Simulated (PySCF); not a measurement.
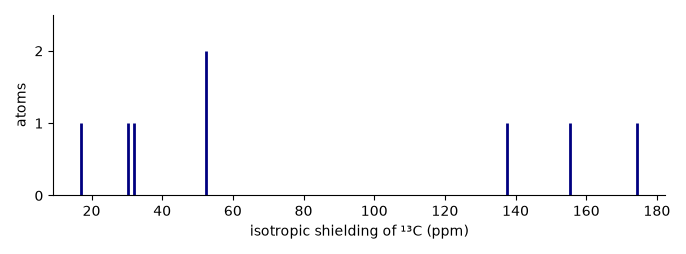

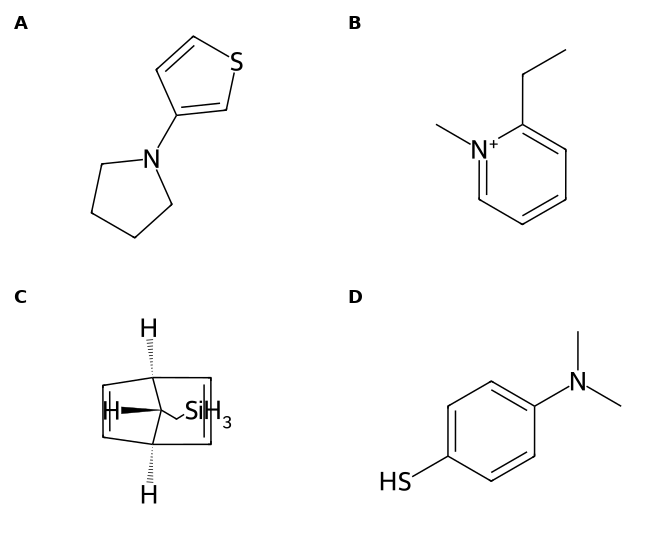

The sticks are computed shieldings of one of the molecules, for one fixed geometry (PBE0-D3(BJ)/def2-SVP) without averaging over rotations. Low shielding means a high chemical shift. Method: GIAO PBE0/pcSseg-1 NMR shielding, non-relativistic, IEF-PCM chloroform (PySCF 2.14.0).

**Match the spectrum to a structure.**

B, `CCc1cccc[n+]1C`. Its 8 C atoms give lines at 17.0, 30.3, 32.1, 52.4 (2 atoms), 137.6, 155.5, 174.5 ppm.

Cost: 4 timed runs behind this (PBE0/pcSseg-1 NMR shielding; inputs of 21 atoms) needed 1.7 to 2 min of wall time each, on one thread (processor not recorded).
